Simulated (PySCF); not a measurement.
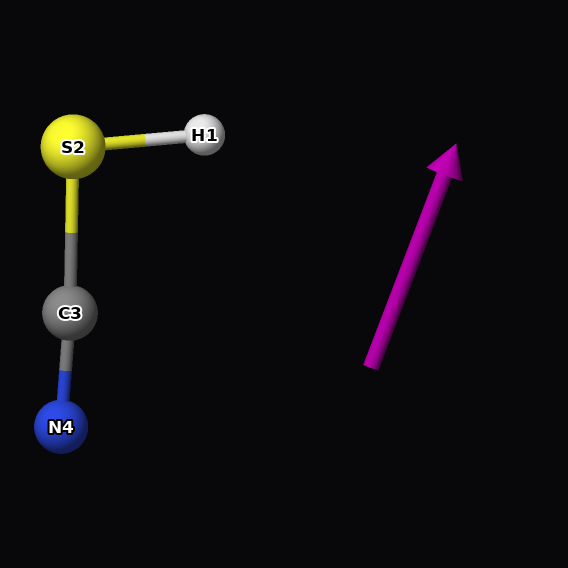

The arrow beside the molecule shows the direction of the dipole moment, from the negative to the positive end (its length means nothing). Computed geometry: PBE0-D3(BJ)/def2-SVP optimisation. No frequency run is at hand to confirm it as a minimum. Properties computed with B3LYP/pcJ-1, gas phase (PySCF 2.14.0).

Q: How large is the dipole moment?

A: 3.57 D; it points from the side of N4 to the side of H1 (the outermost atoms at the two ends).

Cost: the B3LYP/pcJ-1 indirect spin-spin coupling run behind this (4 atoms in its input) needed 2.2 s of wall time on one thread of Arm Neoverse V2, with a peak memory of 0.33 GiB. The host was shared, so the time is rough.
